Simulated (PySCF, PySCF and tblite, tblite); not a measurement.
**C₃H₁₁AsBN: a scan of pyramidal angle**

How do energy and shieldings of C₃H₁₁AsBN (`CCCB(N)[AsH2]`) change along pyramidal angle?

Computed with tblite 0.8.0 (tight binding) and PySCF 2.14.0 (DFT, with response routines of our own); each step states its level. Atoms count from 0 throughout.

## 1. The starting structure

17 atoms, charge 0, multiplicity 1; geometry from: force field or distance geometry start.

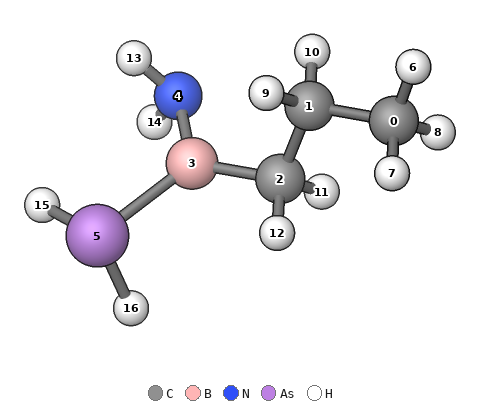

The starting geometry (carbon grey, boron pink, nitrogen blue, arsenic purple, hydrogen white), atoms numbered.

## 2. GFN2-xTB relaxation, start minimum

The job: settings as JSON, then the geometry in Å.

```
{"job": {"xc": "GFN2-xTB", "basis": "xTB", "kind": "relax"}, "charge": 0, "multiplicity": 1}
C      2.575500    -0.838700     0.024200
C      1.351200    -0.000300     0.429500
C      0.095300    -0.498600    -0.260000
B     -1.184300     0.370700     0.169000
N     -1.240500     1.850200    -0.124500
As    -2.745700    -0.543200     1.139100
H      3.472800    -0.456400     0.542900
H      2.422200    -1.896800     0.304300
H      2.735800    -0.762400    -1.069900
H      1.226900    -0.081600     1.546500
H      1.545200     1.057500     0.175900
H      0.199600    -0.412600    -1.363100
H     -0.101200    -1.559400     0.002500
H     -1.372600     2.347500     0.774000
H     -2.099700     2.023100    -0.704200
H     -3.694600     0.677100     0.918100
H     -3.193000    -1.263900    -0.164300
```

The run is started by

```bash
> OMP_NUM_THREADS=1 python ens_run.py task.json out
```

This one command runs the whole study; its stages follow in the order run.

Output:

```text
step      E/eV     max force
  0    -503.88168    1.286
  1    -503.99192    0.654
  2    -504.04494    0.413
  3    -504.05693    0.389
  4    -504.06994    0.236
  5    -504.07427    0.218
  6    -504.08164    0.211
  7    -504.08544    0.221
  8    -504.08827    0.139
  9    -504.09014    0.098
 10    -504.09211    0.117
 11    -504.09396    0.150
 12    -504.09589    0.155
 13    -504.09829    0.155
 14    -504.10130    0.173
 15    -504.10427    0.183
 16    -504.10656    0.145
 17    -504.10812    0.087
 18    -504.10948    0.106
 19    -504.11125    0.127
 20    -504.11413    0.193
 21    -504.12073    0.369
 22    -504.12442    0.993
 23    -504.14413    0.642
 24    -504.18933    0.611
 25    -504.32208    1.225
 26    -504.21152    3.018
 27    -504.22749    2.359
 28    -504.19338    2.677
 29    -504.24342    2.320
 30    -504.26193    2.176
 31    -504.35583    1.640
 32    -504.38071    2.308
 33    -504.52990    1.824
 34    -504.61004    0.829
 35    -504.67418    2.170
 36    -504.74092    1.271
 37    -504.78382    1.078
 38    -504.85543    1.152
 39    -504.91937    1.162
 40    -504.95602    0.489
 41    -504.98089    0.416
 42    -505.00702    0.750
 43    -505.01817    0.846
 44    -505.03831    0.380
 45    -505.05210    0.312
 46    -505.06350    0.250
 47    -505.07264    0.399
 48    -505.07857    0.225
 49    -505.08437    0.184
 50    -505.09060    0.211
 51    -505.09684    0.173
 52    -505.10112    0.130
 53    -505.10449    0.109
 54    -505.10726    0.129
 55    -505.10900    0.104
 56    -505.10987    0.100
 57    -505.11044    0.105
 58    -505.11101    0.099
 59    -505.11156    0.074
 60    -505.11204    0.064
 61    -505.11251    0.056
 62    -505.11297    0.049
 63    -505.11332    0.034
 64    -505.11352    0.040
 65    -505.11369    0.052
 66    -505.11394    0.063
 67    -505.11431    0.074
 68    -505.11468    0.055
 69    -505.11492    0.039
 70    -505.11506    0.035
 71    -505.11518    0.039
 72    -505.11532    0.042
 73    -505.11544    0.030
 74    -505.11554    0.024
 75    -505.11562    0.021
 76    -505.11572    0.024
 77    -505.11581    0.022
 78    -505.11590    0.021
 79    -505.11601    0.027
 80    -505.11616    0.032
 81    -505.11635    0.036
 82    -505.11654    0.030
 83    -505.11668    0.022
 84    -505.11679    0.023
 85    -505.11688    0.024
 86    -505.11698    0.031
 87    -505.11705    0.026
 88    -505.11713    0.021
 89    -505.11721    0.025
 90    -505.11730    0.028
 91    -505.11740    0.030
 92    -505.11748    0.025
 93    -505.11755    0.025
 94    -505.11763    0.023
 95    -505.11773    0.037
 96    -505.11787    0.041
 97    -505.11802    0.032
 98    -505.11817    0.028
 99    -505.11830    0.023
100    -505.11844    0.030
101    -505.11859    0.031
102    -505.11876    0.036
103    -505.11896    0.034
104    -505.11917    0.040
105    -505.11944    0.050
106    -505.11977    0.049
107    -505.12017    0.045
108    -505.12066    0.053
109    -505.12133    0.068
110    -505.12228    0.081
111    -505.12361    0.097
112    -505.12202    0.226
113    -505.12556    0.096
114    -505.12626    0.090
115    -505.12735    0.108
116    -505.12794    0.079
117    -505.12904    0.081
118    -505.12980    0.056
119    -505.13022    0.040
120    -505.13043    0.036
121    -505.13079    0.055
122    -505.13112    0.042
123    -505.13146    0.040
124    -505.13193    0.049
125    -505.13229    0.052
126    -505.13300    0.060
127    -505.13372    0.062
128    -505.13066    0.235
129    -505.13438    0.052
130    -505.13471    0.043
131    -505.13412    0.150
132    -505.13554    0.039
133    -505.13588    0.038
134    -505.13559    0.135
135    -505.13659    0.029
136    -505.13686    0.030
137    -505.13717    0.097
138    -505.13770    0.038
139    -505.13801    0.035
140    -505.13911    0.058
141    -505.13951    0.049
142    -505.13987    0.051
143    -505.14016    0.045
144    -505.14073    0.051
145    -505.14133    0.052
146    -505.14173    0.065
147    -505.14232    0.058
148    -505.14267    0.103
149    -505.14310    0.085
150    -505.14358    0.052
151    -505.14390    0.036
152    -505.14432    0.039
153    -505.14461    0.043
154    -505.14510    0.048
155    -505.14551    0.041
156    -505.14603    0.065
157    -505.14621    0.101
158    -505.14703    0.058
159    -505.14753    0.048
160    -505.14827    0.051
161    -505.14856    0.042
162    -505.14900    0.046
163    -505.14944    0.042
164    -505.14978    0.039
165    -505.15005    0.043
166    -505.15034    0.048
167    -505.15074    0.049
168    -505.15119    0.041
169    -505.15161    0.042
170    -505.15191    0.045
171    -505.15215    0.050
172    -505.15243    0.045
173    -505.15284    0.040
174    -505.15321    0.035
175    -505.15346    0.047
176    -505.15369    0.052
177    -505.15394    0.045
178    -505.15423    0.036
179    -505.15453    0.041
180    -505.15483    0.049
181    -505.15512    0.044
182    -505.15539    0.035
183    -505.15567    0.038
184    -505.15598    0.053
185    -505.15645    0.056
186    -505.15699    0.049
187    -505.15753    0.055
188    -505.15794    0.062
189    -505.15829    0.056
190    -505.15864    0.050
191    -505.15913    0.036
192    -505.15933    0.029
193    -505.15951    0.029
194    -505.15963    0.026
195    -505.15973    0.021
196    -505.15980    0.017
197    -505.15985    0.011
198    -505.15989    0.012
199    -505.15992    0.013
200    -505.15995    0.013
201    -505.15998    0.014
202    -505.16002    0.016
203    -505.16008    0.018
204    -505.16014    0.018
205    -505.16020    0.018
206    -505.16026    0.017
207    -505.16032    0.019
208    -505.16039    0.017
209    -505.16044    0.013
210    -505.16047    0.013
211    -505.16049    0.011
212    -505.16052    0.010
213    -505.16054    0.011
214    -505.16055    0.012
215    -505.16057    0.011
216    -505.16059    0.010
217    -505.16062    0.011
218    -505.16065    0.012
219    -505.16068    0.015
220    -505.16071    0.015
221    -505.16074    0.011
222    -505.16077    0.010
223    -505.16080    0.008
224    -505.16081    0.008
225    -505.16082    0.007
226    -505.16083    0.006
227    -505.16084    0.005
228    -505.16084    0.004
229    -505.16085    0.005
230    -505.16085    0.005
231    -505.16086    0.005
232    -505.16086    0.005
233    -505.16087    0.005
234    -505.16087    0.004
235    -505.16087    0.004
236    -505.16088    0.004
237    -505.16088    0.005
238    -505.16088    0.004
239    -505.16088    0.004
240    -505.16089    0.004
241    -505.16089    0.004
242    -505.16089    0.005
243    -505.16089    0.005
244    -505.16090    0.006
245    -505.16090    0.007
246    -505.16091    0.005
247    -505.16091    0.005
248    -505.16091    0.005
249    -505.16092    0.006
250    -505.16092    0.007
251    -505.16093    0.006
252    -505.16093    0.005
253    -505.16093    0.004
254    -505.16093    0.003
```

The energy fell by 1.279 eV, and the atoms moved 1.00 Å (root mean square).

## 3. Relaxed scan, pyramidal angle

The job: settings as JSON, then the geometry in Å.

```
{"job": {"xc": "GFN2-xTB", "basis": "xTB", "coordinate": [["t", [16, 3, 15, 5], 0.3333333333333333], ["t", [3, 15, 16, 5], 0.3333333333333333], ["t", [15, 16, 3, 5], 0.3333333333333333]], "kind": "drive"}, "charge": 0, "multiplicity": 1}
C      2.429287    -0.971440     0.092514
C      1.158116    -0.319165     0.621641
C      0.152382    -0.006195    -0.490448
B     -1.196015     0.641269     0.055198
N     -1.779185     1.669230    -0.663406
As    -2.023070     0.018806     1.807129
H      3.121726    -1.182933     0.904707
H      2.196397    -1.907390    -0.411726
H      2.926904    -0.315158    -0.619395
H      0.686864    -0.988258     1.352254
H      1.416951     0.606741     1.143878
H      0.639930     0.629750    -1.236401
H     -0.086303    -0.944991    -1.003513
H     -2.634888     2.127233    -0.388121
H     -1.399555     2.045038    -1.518859
H     -3.437120     0.308641     1.364525
H     -2.179420    -1.399147     1.329983
```

Output:

```text
point  coordinate     E/eV
  0     53.400     -505.16087
  1     61.100     -504.94987
```

Hardware: 1 thread of Intel Xeon Platinum 8259CL at 2.50GHz, shared host.

## 4. Relaxed scan, pyramidal angle

job is that of step 3.

Output:

```text
point  coordinate     E/eV
  0     41.900     -504.92210
  1     23.800     -504.20442
  2      0.000     -503.66601
  3    -23.700     -504.19435
  4    -41.800     -504.90072
  5    -53.400     -505.13718
  6    -61.100     -504.95081
```

Hardware: 1 thread of Intel Xeon Platinum 8259CL at 2.50GHz, shared host.

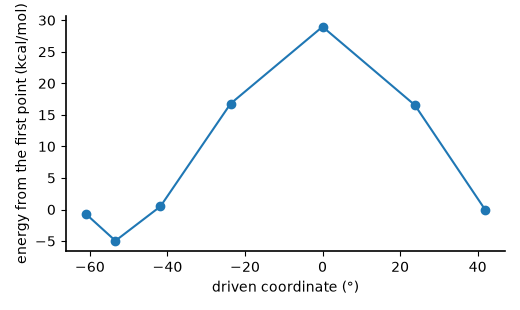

Energy along the scan.

## 5. Shieldings, coordinate held at -61.1: PBE0/pcSseg-1

The job: settings as JSON, then the geometry in Å.

```
{"job": {"kind": "nmr", "xc": "PBE0", "basis": "pcSseg-1", "every": 1, "pop": false}, "charge": 0, "multiplicity": 1}
C      2.416675    -1.021752     0.078336
C      1.059152    -0.541480     0.574660
C      0.201754     0.050227    -0.547057
B     -1.284096     0.415460    -0.104625
N     -1.869809     1.550773    -0.628808
As    -2.304325    -0.732444     1.286253
H      3.007350    -1.423165     0.898989
H      2.292109    -1.801751    -0.670581
H      2.973099    -0.202337    -0.373163
H      0.525028    -1.386604     1.027132
H      1.201906     0.212731     1.353739
H      0.726898     0.909224    -0.977174
H      0.136513    -0.696062    -1.348013
H     -2.821478     1.826291    -0.437057
H     -1.399202     2.182799    -1.258485
H     -3.296715     0.418977     1.290643
H     -1.596372     0.266471     2.173497
```

Output:

```text
coarse grid: 60368 points
cycle   1  E = -2435.6083463820  dE = -4.223e-01  |g| = 8.060e-01  |ddm| = 3.551e+00
cycle   2  E = -2435.5940750065  dE =  1.427e-02  |g| = 7.041e-01  |ddm| = 9.533e-01
cycle   3  E = -2435.6759407057  dE = -8.187e-02  |g| = 1.302e-01  |ddm| = 6.288e-01
cycle   4  E = -2435.6798908857  dE = -3.950e-03  |g| = 3.349e-02  |ddm| = 1.534e-01
cycle   5  E = -2435.6801297222  dE = -2.388e-04  |g| = 9.797e-03  |ddm| = 3.137e-02
cycle   6  E = -2435.6801528317  dE = -2.311e-05  |g| = 1.641e-03  |ddm| = 9.511e-03
cycle   7  E = -2435.6801534130  dE = -5.813e-07  |g| = 6.897e-04  |ddm| = 2.029e-03
final grid: 127992 points
cycle   8  E = -2435.6802082500  dE = -3.968e-08  |g| = 8.812e-04  |ddm| = 2.458e-03
cycle   9  E = -2435.6802081158  dE =  1.342e-07  |g| = 1.153e-03  |ddm| = 1.692e-03
cycle  10  E = -2435.6802084456  dE = -3.298e-07  |g| = 8.937e-05  |ddm| = 9.550e-04
cycle  11  E = -2435.6802084475  dE = -1.894e-09  |g| = 1.072e-05  |ddm| = 7.541e-05
cycle  12  E = -2435.6802084476  dE = -2.456e-11  |g| = 5.356e-06  |ddm| = 1.863e-05
converged SCF energy = -2435.6802084476

GIAO shielding tensors (ppm)
atom      isotropic    diamagn.    paramagn.     s11        s22        s33       span
  0 C      166.112     245.462     -79.350    152.347    158.502    187.488     35.141
  1 C      159.725     248.563     -88.838    149.164    159.740    170.271     21.107
  2 C      154.355     252.936     -98.582    139.700    151.008    172.356     32.656
  3 B       46.916     192.437    -145.521      7.642     28.994    104.113     96.471
  4 N      146.119     315.734    -169.615     65.503    171.033    201.821    136.318
  5 As    1975.119    2878.309    -903.190   1713.078   2047.417   2164.863    451.784
  6 H       30.383      28.004       2.380     25.580     27.740     37.829     12.249
  7 H       30.773      29.453       1.320     26.878     28.966     36.475      9.596
  8 H       30.766      29.495       1.272     26.572     28.877     36.850     10.278
  9 H       30.183      32.649      -2.466     23.608     30.860     36.081     12.472
 10 H       30.439      32.601      -2.162     25.549     31.071     34.696      9.147
 11 H       30.916      34.522      -3.607     26.730     31.076     34.940      8.210
 12 H       30.837      33.048      -2.211     27.727     29.805     34.980      7.253
 13 H       27.324      30.498      -3.174     21.019     26.229     34.725     13.706
 14 H       27.266      31.540      -4.274     21.783     24.535     35.478     13.695
 15 H       30.477      30.164       0.313     23.692     25.593     42.147     18.455
 16 H       30.202      29.953       0.249     23.583     26.015     41.008     17.426
```

Run time: 62 s. Hardware: 1 thread of Intel Xeon Platinum 8259CL at 2.50GHz, shared host; peak memory 0.85 GiB.

This run: HOMO -7.28 eV, LUMO 0.57 eV; dipole 2.40 D.

Orbitals, density, ELF and potential are computed afterwards from the orbital file.

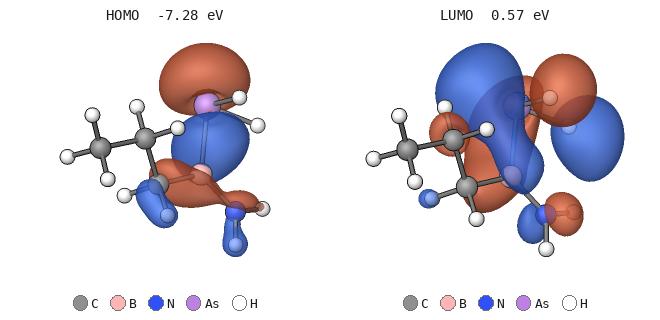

Frontier orbitals at PBE0/pcSseg-1; each surface holds 70 % of the orbital's density, blue and red mark the sign.

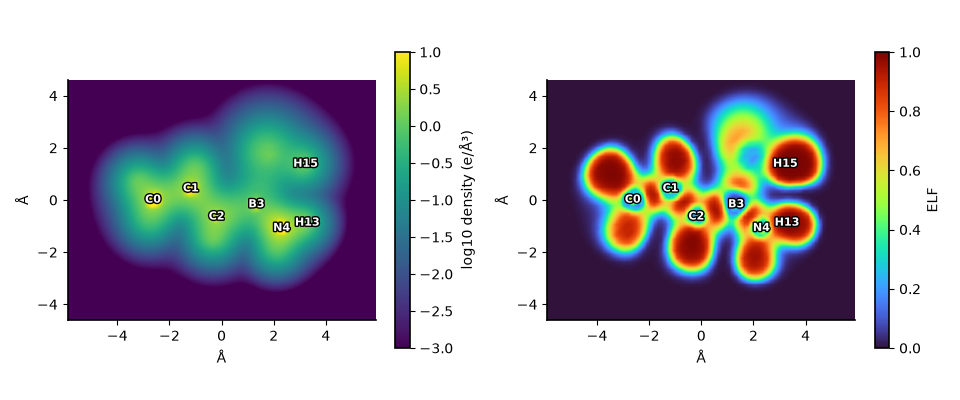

Density (left) and ELF (right) in a plane through or near 7 of the atoms.

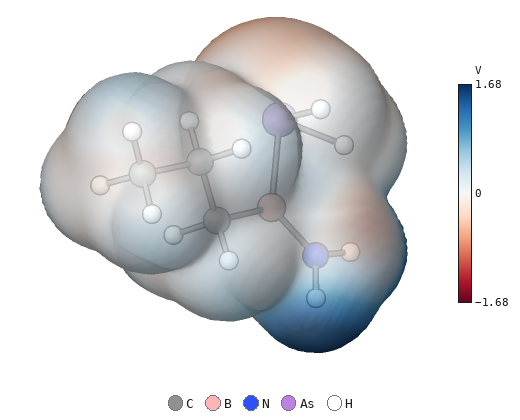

The potential that a unit positive charge feels on the 0.002 e/bohr³ surface, from -0.67 V near As5 to 1.68 V near H14.

## 6. Shieldings, coordinate held at 0: PBE0/pcSseg-1

The job: settings as JSON, then the geometry in Å.

```
{"job": {"kind": "nmr", "xc": "PBE0", "basis": "pcSseg-1", "every": 1, "pop": false}, "charge": 0, "multiplicity": 1}
C      2.421987    -0.948287     0.114262
C      1.105059    -0.330698     0.569579
C      0.150621    -0.049901    -0.597345
B     -1.228901     0.602485    -0.124252
N     -1.696106     1.795232    -0.706544
As    -2.262435    -0.226072     1.230051
H      3.075899    -1.130555     0.965092
H      2.244867    -1.895561    -0.391680
H      2.937053    -0.282657    -0.576286
H      0.613949    -1.010801     1.276913
H      1.308803     0.603325     1.100564
H      0.662691     0.595077    -1.316335
H     -0.035117    -0.996526    -1.117770
H     -2.559924     2.238628    -0.438699
H     -1.206447     2.292857    -1.427640
H     -3.535165     0.238987     1.789023
H     -2.007269    -1.460133     1.967775
```

Output:

```text
coarse grid: 60368 points
cycle   1  E = -2435.5775002449  dE = -2.768e-01  |g| = 8.216e-01  |ddm| = 3.618e+00
cycle   2  E = -2435.5518359973  dE =  2.566e-02  |g| = 7.505e-01  |ddm| = 9.702e-01
cycle   3  E = -2435.6471331383  dE = -9.530e-02  |g| = 1.509e-01  |ddm| = 6.687e-01
cycle   4  E = -2435.6527420457  dE = -5.609e-03  |g| = 3.895e-02  |ddm| = 1.688e-01
cycle   5  E = -2435.6530718783  dE = -3.298e-04  |g| = 1.093e-02  |ddm| = 3.544e-02
cycle   6  E = -2435.6531014136  dE = -2.954e-05  |g| = 1.688e-03  |ddm| = 1.110e-02
cycle   7  E = -2435.6531020062  dE = -5.925e-07  |g| = 8.644e-04  |ddm| = 2.054e-03
final grid: 127992 points
cycle   8  E = -2435.6531238147  dE =  4.181e-08  |g| = 1.080e-03  |ddm| = 2.525e-03
cycle   9  E = -2435.6531235865  dE =  2.282e-07  |g| = 1.445e-03  |ddm| = 1.999e-03
cycle  10  E = -2435.6531241084  dE = -5.219e-07  |g| = 8.821e-05  |ddm| = 1.147e-03
cycle  11  E = -2435.6531241102  dE = -1.756e-09  |g| = 9.349e-06  |ddm| = 6.417e-05
cycle  12  E = -2435.6531241102  dE = -5.912e-12  |g| = 4.601e-06  |ddm| = 1.354e-05
converged SCF energy = -2435.6531241102

GIAO shielding tensors (ppm)
atom      isotropic    diamagn.    paramagn.     s11        s22        s33       span
  0 C      166.224     246.032     -79.809    152.891    158.117    187.663     34.772
  1 C      157.760     248.839     -91.080    144.363    159.294    169.623     25.260
  2 C      158.358     253.376     -95.018    142.545    157.335    175.194     32.649
  3 B       59.900     193.350    -133.450     31.229     39.810    108.660     77.432
  4 N      178.674     313.406    -134.733    114.765    203.123    218.134    103.369
  5 As    1855.308    2880.648   -1025.339   1626.935   1899.546   2039.444    412.509
  6 H       30.403      28.263       2.140     25.667     27.683     37.858     12.191
  7 H       30.796      29.776       1.021     26.835     29.116     36.439      9.604
  8 H       30.833      29.599       1.234     26.682     28.954     36.863     10.181
  9 H       30.505      33.664      -3.159     23.372     32.153     35.991     12.619
 10 H       30.239      32.494      -2.256     25.312     30.826     34.579      9.268
 11 H       31.007      34.310      -3.302     26.689     31.001     35.332      8.643
 12 H       30.422      33.258      -2.837     26.906     29.681     34.678      7.773
 13 H       28.738      29.281      -0.543     21.563     28.063     36.587     15.025
 14 H       28.311      30.846      -2.535     22.530     25.557     36.847     14.317
 15 H       28.553      30.029      -1.476     20.341     23.034     42.284     21.944
 16 H       28.569      30.955      -2.386     19.768     24.850     41.089     21.320
```

Run time: 52 s. Hardware: 1 thread of Intel Xeon Platinum 8259CL at 2.50GHz, shared host; peak memory 0.98 GiB.

In short: HOMO -5.49 eV, LUMO 0.72 eV; dipole 1.46 D.

## 7. Shieldings, coordinate held at 61.1: PBE0/pcSseg-1

The job: settings as JSON, then the geometry in Å.

```
{"job": {"kind": "nmr", "xc": "PBE0", "basis": "pcSseg-1", "every": 1, "pop": false}, "charge": 0, "multiplicity": 1}
C      2.437065    -0.984120     0.076621
C      1.192953    -0.316931     0.650776
C      0.161803     0.020226    -0.429367
B     -1.182371     0.661218     0.135903
N     -1.835637     1.598868    -0.639770
As    -2.006421     0.010275     1.921228
H      3.153452    -1.211672     0.863475
H      2.172626    -1.913122    -0.424971
H      2.920811    -0.331177    -0.648196
H      0.731753    -0.985647     1.387863
H      1.482830     0.599335     1.173179
H      0.634675     0.669224    -1.173214
H     -0.089398    -0.908400    -0.954552
H     -2.695003     2.051785    -0.368645
H     -1.509837     1.899624    -1.545622
H     -3.318852     0.379124     1.251779
H     -2.243632    -1.198420     1.042122
```

Output:

```text
coarse grid: 60368 points
cycle   1  E = -2435.6085666233  dE = -4.253e-01  |g| = 8.061e-01  |ddm| = 3.543e+00
cycle   2  E = -2435.5941804517  dE =  1.439e-02  |g| = 7.047e-01  |ddm| = 9.512e-01
cycle   3  E = -2435.6762153856  dE = -8.203e-02  |g| = 1.300e-01  |ddm| = 6.278e-01
cycle   4  E = -2435.6801620774  dE = -3.947e-03  |g| = 3.314e-02  |ddm| = 1.524e-01
cycle   5  E = -2435.6803926693  dE = -2.306e-04  |g| = 9.771e-03  |ddm| = 3.030e-02
cycle   6  E = -2435.6804155614  dE = -2.289e-05  |g| = 1.626e-03  |ddm| = 9.499e-03
cycle   7  E = -2435.6804161460  dE = -5.846e-07  |g| = 6.697e-04  |ddm| = 2.002e-03
final grid: 127992 points
cycle   8  E = -2435.6803870229  dE = -1.443e-08  |g| = 8.419e-04  |ddm| = 2.164e-03
cycle   9  E = -2435.6803869029  dE =  1.200e-07  |g| = 1.097e-03  |ddm| = 1.554e-03
cycle  10  E = -2435.6803872007  dE = -2.977e-07  |g| = 8.993e-05  |ddm| = 8.848e-04
cycle  11  E = -2435.6803872026  dE = -1.902e-09  |g| = 1.007e-05  |ddm| = 6.992e-05
cycle  12  E = -2435.6803872026  dE = -3.593e-11  |g| = 4.239e-06  |ddm| = 1.595e-05
converged SCF energy = -2435.6803872026

GIAO shielding tensors (ppm)
atom      isotropic    diamagn.    paramagn.     s11        s22        s33       span
  0 C      166.193     245.540     -79.347    152.606    158.541    187.431     34.825
  1 C      160.574     248.340     -87.766    150.168    161.334    170.220     20.053
  2 C      154.539     253.127     -98.589    140.433    149.855    173.328     32.895
  3 B       46.601     192.388    -145.787      7.101     28.825    103.877     96.776
  4 N      145.781     315.320    -169.539     58.754    180.042    198.547    139.793
  5 As    1998.872    2878.501    -879.629   1755.963   2054.418   2186.234    430.271
  6 H       30.363      27.890       2.473     25.546     27.717     37.825     12.279
  7 H       30.800      29.650       1.150     26.893     29.063     36.445      9.552
  8 H       30.769      29.490       1.279     26.592     28.847     36.867     10.275
  9 H       30.176      32.520      -2.343     23.689     30.992     35.848     12.159
 10 H       30.390      32.045      -1.656     25.569     30.696     34.903      9.334
 11 H       30.952      34.580      -3.628     26.551     31.341     34.963      8.411
 12 H       30.869      33.697      -2.828     27.907     29.946     34.755      6.848
 13 H       27.342      30.186      -2.844     21.186     26.105     34.735     13.550
 14 H       27.236      31.517      -4.280     21.878     24.508     35.324     13.446
 15 H       30.278      29.813       0.466     23.127     25.521     42.187     19.061
 16 H       30.261      29.996       0.264     23.067     26.186     41.528     18.461
```

Wall time 42 s (1 thread of Intel Xeon Platinum 8259CL at 2.50GHz, shared host); peak memory 0.98 GiB.

Key values: HOMO -7.27 eV, LUMO 0.51 eV; dipole 2.42 D.

(Part 1 of 4 ends here.)
